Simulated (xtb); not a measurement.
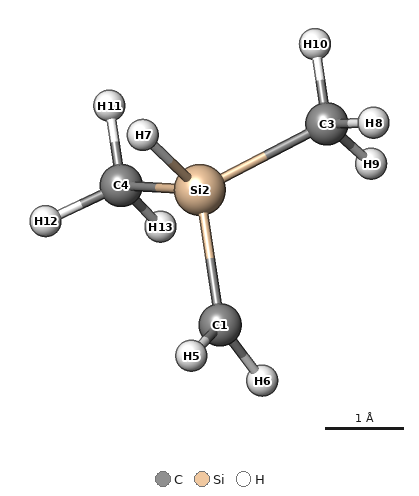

*The starting structure (ball-and-stick view, seen at a tilt; atoms are numbered from 1 in the order of the input).*

Bond lengths as drawn: C–H 1.09 Å, C–Si 1.85 to 1.88 Å and H–Si 1.49 Å.

## Run report: C₃H₉Si, geometry relaxation (part 1 of 2)

The run: geometry relaxation of C₃H₉Si, multiplicity 2. Method and program: GFN-FF, ALPB solvent dioxane (xtb 6.7.1).

The geometry comes from this level: PBE0-D4/def2-TZVP.

The program's output:
```
* xtb version 6.7.1
   ID    Z sym.   atoms
    1    6 c      1, 3, 4
    2   14 si     2
    3    1 h      5-13

           -------------------------------------------------
          |                Calculation Setup                |
           -------------------------------------------------

          program call               : xtb coord --alpb dioxane -I input.inp --gff --opt tight
          coordinate file            : coord
          omp threads                :                     1

          ==================== Thresholds ====================
          CN  :   150.00000
          rep :   500.00000
          disp:  2500.00000
          HB1 :   250.00000
          HB2 :   450.00000

          Pauling EN used:
          Z : 1  EN :  2.20
          Z : 6  EN :  2.55
          Z :14  EN :  1.90
          electric field strengths (au): 0.000

           -------------------------------------------------
          |           Force Field Initialization            |
           -------------------------------------------------

          distances ...
          ----------------------------------------
          generating topology and atomic info file ...
          pair mat ...
          computing topology distances matrix with Floyd-Warshall algo ...
          making topology EEQ charges ...
          #fragments for EEQ constrain: 1
          ----------------------------------------
          generating topology and atomic info file ...
          pair mat ...
          computing topology distances matrix with Floyd-Warshall algo ...
          making topology EEQ charges ...
          #fragments for EEQ constrain: 1
          rings ...
          # BATM   90
          # H in HB   3

  atom   neighbors  erfCN metchar sp-hybrid imet pi  qest     coordinates
    1  c       3    2.78   0.00         2    0    0  -0.080   -3.015058    1.274431   -1.477955
    2  si      4    3.46   0.03         3    0    0   0.068    0.284215    0.325033   -0.847731
    3  c       4    3.48   0.00         3    0    0  -0.073    1.538615    2.005566    2.009346
    4  c       4    3.48   0.00         3    0    0  -0.073    0.500022   -3.177008   -0.343363
    5  h       1    0.97   0.00         0    0    0   0.025   -3.629786    2.124241   -3.240691
    6  h       1    0.97   0.00         0    0    0   0.025   -4.517012    1.015728   -0.100155
    7  h       1    0.95   0.01         0    0    0  -0.009    1.838704    1.029145   -3.092348
    8  h       1    0.97   0.00         0    0    0   0.020    1.502899    4.052518    1.749886
    9  h       1    0.97   0.00         0    0    0   0.020    0.407236    1.554489    3.678541
   10  h       1    0.97   0.00         0    0    0   0.020    3.488812    1.439215    2.390315
   11  h       1    0.97   0.00         0    0    0   0.020    2.452109   -3.739012    0.033826
   12  h       1    0.97   0.00         0    0    0   0.020   -0.158737   -4.214278   -2.001598
   13  h       1    0.97   0.00         0    0    0   0.020   -0.653467   -3.755642    1.270274

          #atoms :   13
          #bonds :   12
          #angl  :   21
          #tors  :   24
          #nmol  :   1
          #optfrag :   1
           -------------------------------------------------
          |                   G F N - F F                   |
          |          A general generic force-field          |
          |                  Version 1.0.3                  |
           -------------------------------------------------
      * Solvation model:               ALPB
        Solvent                        dioxane
        Parameter file                 internal GFN-FF/ALPB
        Dielectric constant                2.2099E+00
        Reference state                gsolv [1 M gas/solution]
        Free energy shift                  3.7887E-03 Eh       2.3774E+00 kcal/mol
        Temperature                        2.9815E+02 K
        Density                            1.0300E+00 kg/L
        Solvent mass                       8.8110E+01 g/mol
        Interaction kernel             P16
        Born radius scaling (c1)           1.1217E+00
        Born radii integrator          GBOBC
        Born offset                        0.0000E+00 a0       0.0000E+00 AA
        H-bond correction              true
        Ion screening                  false
        Surface tension                    1.0000E-05 Eh       1.5569E+01 dyn/cm
        Grid points                               230 per atom
          Number of HB bonds (bound hydrogen)     18
          Number of HB bonds (unbound hydrogen)   0
          Number of XB bonds                      0

 E+G (total)                   0 d,  0 h,  0 min,  0.000 sec
 distance/D3 list               ...        0 min,  0.000 sec (  0.368%)
 non bonded repulsion           ...        0 min,  0.000 sec (  5.356%)
 dCN                            ...        0 min,  0.000 sec (  1.828%)
 EEQ energy and q               ...        0 min,  0.000 sec (  6.015%)
 D3                             ...        0 min,  0.000 sec (  5.472%)
 EEQ gradient                   ...        0 min,  0.000 sec (  6.448%)
 bonds                          ...        0 min,  0.000 sec (  5.140%)
 bend and torsion               ...        0 min,  0.000 sec (  8.596%)
 bonded ATM                     ...        0 min,  0.000 sec ( 12.015%)
 HB/XB (incl list setup)        ...        0 min,  0.000 sec (  4.275%)
 GBSA                           ...        0 min,  0.000 sec ( 46.900%)

         :::::::::::::::::::::::::::::::::::::::::::::::::::::
         ::                     SUMMARY                     ::
         :::::::::::::::::::::::::::::::::::::::::::::::::::::
         :: total energy              -1.718593173211 Eh    ::
         :: total w/o Gsolv           -1.712640941699 Eh    ::
         :: total w/o Gsasa/hb        -1.712673946474 Eh    ::
         :: gradient norm              0.029650675199 Eh/a0 ::
         ::.................................................::
         :: bond energy               -1.780085202464 Eh    ::
         :: angle energy               0.010935480496 Eh    ::
         :: torsion energy             0.000214174104 Eh    ::
         :: repulsion energy           0.067208518370 Eh    ::
         :: electrostat energy        -0.004841234390 Eh    ::
         :: dispersion energy         -0.005983350150 Eh    ::
         :: HB energy                  0.000000000000 Eh    ::
         :: XB energy                  0.000000000000 Eh    ::
         :: bonded atm energy         -0.000089327665 Eh    ::
         :: external energy            0.000000000000 Eh    ::
         :: -> Gsolv                  -0.005952231512 Eh    ::
         ::    -> Gborn               -0.000033004775 Eh    ::
         ::    -> Gsasa               -0.009587126981 Eh    ::
         ::    -> Ghb                 -0.000120752131 Eh    ::
         ::    -> Gshift               0.003788652375 Eh    ::
         :: add. restraining           0.000000000000 Eh    ::
         :: total charge               0.000000000000 e     ::
         :::::::::::::::::::::::::::::::::::::::::::::::::::::

      -----------------------------------------------------------
     |                   =====================                   |
     |                        A N C O P T                        |
     |                   =====================                   |
     |               Approximate Normal Coordinate               |
     |                Rational Function Optimizer                |
      -----------------------------------------------------------
      -----------------------------------------------------------
     |                   =====================                   |
     |                        A N C O P T                        |
     |                   =====================                   |
     |               Approximate Normal Coordinate               |
     |                Rational Function Optimizer                |
      -----------------------------------------------------------

          ...................................................
          :                      SETUP                      :
          :.................................................:
          :   optimization level             tight          :
          :   max. optcycles                   200          :
          :   ANC micro-cycles                  20          :
          :   degrees of freedom                33          :
          :.................................................:
          :   RF solver                   davidson          :
          :   write xtbopt.log                true          :
          :   linear?                        false          :
          :   energy convergence         0.1000000E-05 Eh   :
          :   grad. convergence          0.8000000E-03 Eh/α :
          :   maxmium RF displ.          1.0000000          :
          :   Hlow (freq-cutoff)         0.1000000E-01      :
          :   Hmax (freq-cutoff)         5.0000000          :
          :   S6 in model hess.         20.0000000          :
          ...................................................

generating ANC from exact Hessian ...
Using GFN-FF Lindh-Hessian
 Shifting diagonal of input Hessian by    9.6885181757017848E-003
 Lowest  eigenvalues of input Hessian
    0.000000    0.000000    0.000000    0.000000    0.000000    0.000000
    0.010000    0.010178    0.010807    0.010879    0.018226    0.022238
    0.035470    0.040061    0.040721    0.085165    0.092704    0.096428
 Highest eigenvalues
    1.300005    1.311254    1.324804    1.326669    1.334975    1.432213

........................................................................
.............................. CYCLE    1 ..............................
........................................................................
     iter. time                 ...        0 min,  0.000 sec
 * total energy  :    -1.7185932 Eh     change        0.0000000E+00 Eh
   gradient norm :     0.0296507 Eh/α   predicted     0.0000000E+00 (   0.00%)
   displ. norm   :     0.0797506 α      lambda       -0.1322742E-02
   maximum displ.:     0.0367777 α      in ANC's #15, #5, #10, ...

........................................................................
.............................. CYCLE    2 ..............................
........................................................................
     iter. time                 ...        0 min,  0.000 sec
 * total energy  :    -1.7195474 Eh     change       -0.9542043E-03 Eh
   gradient norm :     0.0133254 Eh/α   predicted    -0.6655778E-03 ( -30.25%)
   displ. norm   :     0.0969094 α      lambda       -0.6145694E-03
   maximum displ.:     0.0532600 α      in ANC's #5, #6, #15, ...

........................................................................
.............................. CYCLE    3 ..............................
........................................................................
     iter. time                 ...        0 min,  0.000 sec
 * total energy  :    -1.7199127 Eh     change       -0.3653253E-03 Eh
   gradient norm :     0.0054591 Eh/α   predicted    -0.3101702E-03 ( -15.10%)
   displ. norm   :     0.0555536 α      lambda       -0.1298203E-03
   maximum displ.:     0.0348478 α      in ANC's #5, #6, #10, ...

........................................................................
.............................. CYCLE    4 ..............................
........................................................................
     iter. time                 ...        0 min,  0.000 sec
 * total energy  :    -1.7200120 Eh     change       -0.9927028E-04 Eh
   gradient norm :     0.0042787 Eh/α   predicted    -0.6511027E-04 ( -34.41%)
   displ. norm   :     0.0693472 α      lambda       -0.1166719E-03
   maximum displ.:     0.0443344 α      in ANC's #5, #6, #22, ...

........................................................................
.............................. CYCLE    5 ..............................
........................................................................
     iter. time                 ...        0 min,  0.000 sec
 * total energy  :    -1.7200770 Eh     change       -0.6501794E-04 Eh
   gradient norm :     0.0013063 Eh/α   predicted    -0.5861815E-04 (  -9.84%)
   displ. norm   :     0.0173375 α      lambda       -0.5792487E-05
   maximum displ.:     0.0092690 α      in ANC's #1, #5, #2, ...

........................................................................
.............................. CYCLE    6 ..............................
........................................................................
     iter. time                 ...        0 min,  0.000 sec
 * total energy  :    -1.7200815 Eh     change       -0.4484726E-05 Eh
   gradient norm :     0.0008153 Eh/α   predicted    -0.2896934E-05 ( -35.40%)
   displ. norm   :     0.0108494 α      lambda       -0.1552951E-05
   maximum displ.:     0.0061969 α      in ANC's #1, #6, #4, ...

........................................................................
.............................. CYCLE    7 ..............................
........................................................................
     iter. time                 ...        0 min,  0.000 sec
 * total energy  :    -1.7200832 Eh     change       -0.1726734E-05 Eh
   gradient norm :     0.0004442 Eh/α   predicted    -0.7766629E-06 ( -55.02%)
   displ. norm   :     0.0201289 α      lambda       -0.1356574E-05
   maximum displ.:     0.0138198 α      in ANC's #1, #4, #2, ...
```

The xtb run behind this (13 atoms in its input) took 0.03 s of wall time on one thread of Intel Xeon 6975P-C (Granite Rapids). The command was `xtb coord --alpb dioxane -I input.inp --gff --opt tight | tee coord.out`. The host was shared, so the time is rough.
